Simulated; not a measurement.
# Structure of Zn₂SeS

Zn₂SeS, trigonal, space group R3̄m (No. 166); a = 3.627 Å and c = 17.940 Å. Cell and atoms were relaxed with PBEsol.

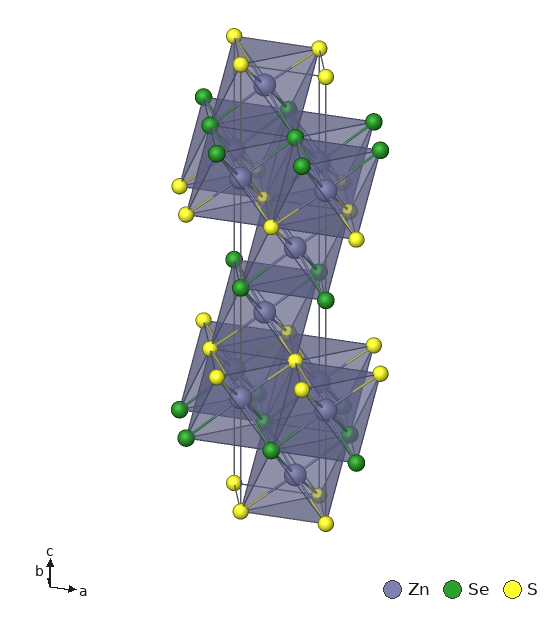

The Zn atoms sit inside the shaded polyhedra. The frame is the conventional cell. Atoms beyond the cell are drawn where they complete the neighbours of those inside.

Each Zn has three Se and three S neighbours, 2.53–2.62 Å away, at the corners of an octahedron. Each Se is bound to six Zn. Each S is bound to six Zn. Taken together, the bonds run through the whole crystal in three dimensions.

With 3 formula units in a cell of 204.4 Å³ the density is 5.89 g/cm³. The structure was constructed for the calculation and doesn't come from an experiment.

Run time: 34 s on 2 threads of Arm Neoverse V2, shared host (cell relaxation, PBEsol, Zn2SeS, 4 atoms, k-mesh 15×15×15, cutoff 420 eV).
